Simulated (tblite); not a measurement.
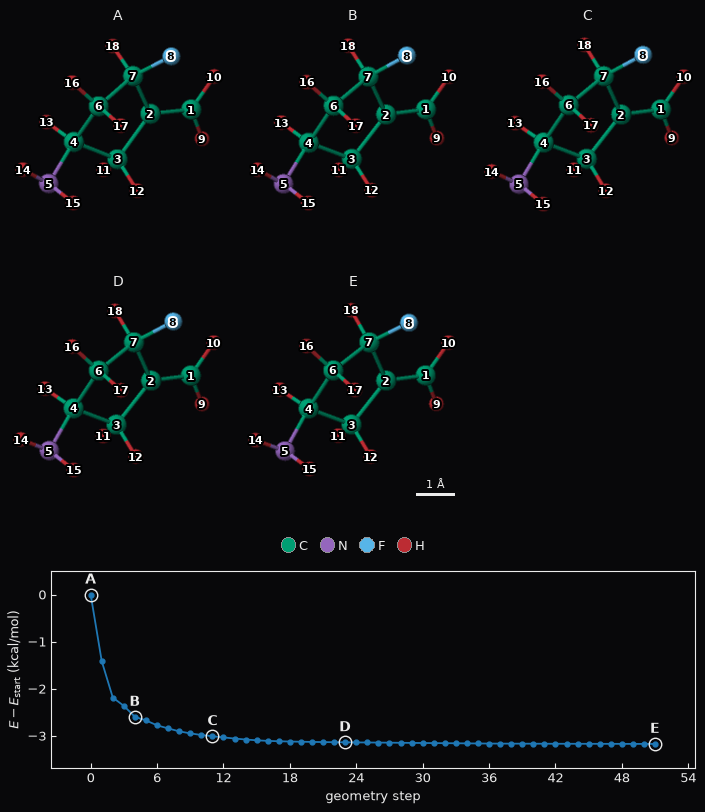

Frames of a relaxation of C6H10FN, marked on the history of the run. Style: ball-and-stick. Shown from a free direction.

Level of theory: GFN2-xTB geometry optimisation, gas phase in tblite. 

> Describe the path.

The largest move after the best rigid fit is that of H14, 0.17 Å. By element the largest moves are H 0.17 Å, F 0.07 Å, N 0.06 Å, C 0.05 Å. Some distances before and after: C1–C2 1.354 → 1.320 Å, C4–N5 1.468 → 1.445 Å, C4–C6 1.521 → 1.543 Å, C7–F8 1.363 → 1.381 Å. Bond angles that change, for instance: F8–C7–H18 109.5° → 105.6°, N5–C4–C6 112.6° → 116.3°, C2–C3–C4 102.2° → 105.5°. The energy falls by 3.17 kcal/mol in 51 geometry steps. From step 0 to 4: C and F atoms move most (0.03 Å), energy −2.60 kcal/mol. From step 4 to 11: H14 moves most (0.06 Å), energy −0.41 kcal/mol. From step 11 to 23: H14 moves most (0.07 Å), energy −0.13 kcal/mol. From step 23 to 51: H15 moves most (0.06 Å), energy −0.03 kcal/mol.

```tsv
step	E − E(0), kcal/mol
0	0.00
1	-1.41
2	-2.19
3	-2.36
4	-2.60
5	-2.67
6	-2.78
7	-2.84
8	-2.90
9	-2.95
10	-2.98
12	-3.03
14	-3.08
16	-3.11
19	-3.12
21	-3.13
23	-3.14
25	-3.14
27	-3.14
29	-3.15
32	-3.15
34	-3.16
36	-3.16
38	-3.16
40	-3.17
42	-3.17
45	-3.17
47	-3.17
49	-3.17
51	-3.17
```

Timing: the GFN2-xTB geometry optimisation behind this (18 atoms in its input) took 0.28 s of wall time on one thread of Arm Neoverse V1, with a peak memory of 0.18 GiB. The host was shared, so the time is rough.
